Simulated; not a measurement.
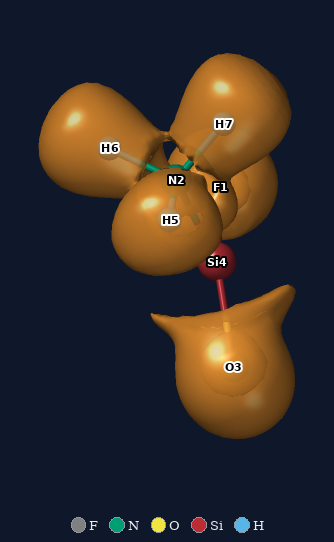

*FH$_{3}$NOSi (SMILES [NH3+][Si](=O)F) (charge +1). Isosurface of the electron localisation function at 0.75 (orange), seen at an oblique angle. Core shells and regions of very low density are left out.*

Geometry: PBE0-D3(BJ)/def2-SVP.

The calculation used isolated molecule in a Gaussian basis; Kohn-Sham density functional theory, functional PBE0.

Input file:

```
crystal:
  periodic: [false, false, false]
  atoms:
    - {symbol: F, position_ang: [1.810073, -2.008958, 1.968612]}
    - {symbol: "N", position_ang: [0.037437, -1.047247, 0.267141]}
    - {symbol: O, position_ang: [2.798064, -0.436292, -0.284220]}
    - {symbol: Si, position_ang: [1.861063, -1.141138, 0.658191]}
    - {symbol: H, position_ang: [-0.100605, -0.492664, -0.592477]}
    - {symbol: H, position_ang: [-0.516111, -0.601921, 1.016787]}
    - {symbol: H, position_ang: [-0.392647, -1.973363, 0.112116]}
basis:
  gaussian:
    orbitals: def2-TZVPD
total_charge: 1
hamiltonian:
  xc: {name: PBE0}
output: {forces: true, orbitals: {seedname: orbitals}}
```

Run with:

```sh
dft run input.yaml --threads 1 --pin off --max-ram 2610MiB --events-out events.jsonl --progress --plain --runs-dir runs
```

Where are the electrons localised?

Answer. The surface consists of one region wrapped around F (its lone pairs, merged into a ring or cap), one region wrapped around O (its lone pairs, merged into a ring or cap) and one joined region spread over several atoms (H, N), in which their bonds and any lone pairs are merged.

Values along some short contacts:
Si–O (1.50 Å): the ELF peaks at about 0.80 in the valence shell of O, 0.6 Å from its nucleus, and is about 0.50 at the midpoint. Si–F (1.57 Å): the ELF peaks at about 0.85 in the valence shell of F, 0.6 Å from its nucleus, and is about 0.55 at the midpoint.

Timing: the run behind this (7 atoms in its input) took 5.1 s of wall time on one thread of Intel Xeon Platinum 8375C (Ice Lake). The host was shared with other jobs. The program was a development build.
